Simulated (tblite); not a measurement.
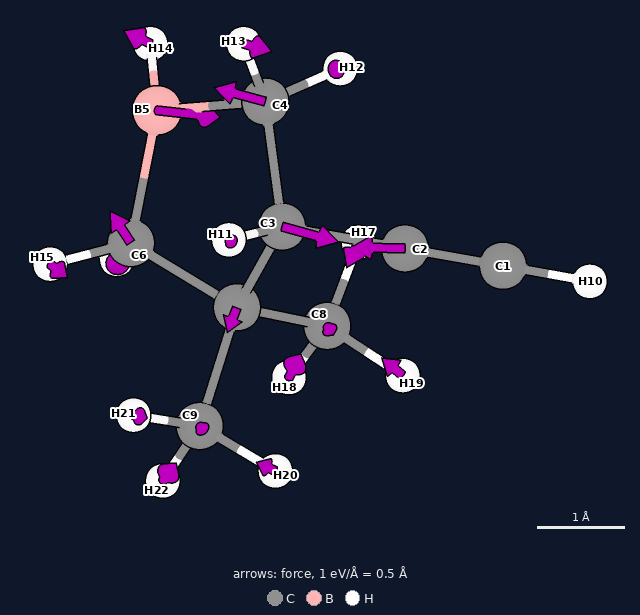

Starting geometry of C₈H₁₃B with the computed forces as purple arrows. The picture is a ball-and-stick view, seen at a tilt.

All numbers below come from GFN2-xTB geometry optimisation, gas phase in tblite 0.8.0. 

Is this structure relaxed? If not, where do the atoms go?

Answer. It isn't relaxed: the largest force vector, on the B atom, is 1.97 eV/Å. The final displacements follow the starting forces only in part (cosine between the two patterns 0.36). The energy falls by 11.3 kcal/mol in 66 geometry steps. The atom that moves furthest after the best rigid fit is an H atom (0.51 Å). Largest moves by element: H 0.51 Å, B 0.13 Å, C 0.10 Å. Among the contacts that change: C–C 1.489 → 1.446 Å, C–H 1.120 → 1.089 Å, B–C 1.594 → 1.572 Å, C–C 1.547 → 1.527 Å. Among the angles between lasting bonds that change: C–B–H 118.3° → 126.3°, C–B–H 119.8° → 126.8°, B–C–H 109.4° → 116.4°. Cost: 0.85 s on 1 thread of Arm Neoverse N1, on a shared host.
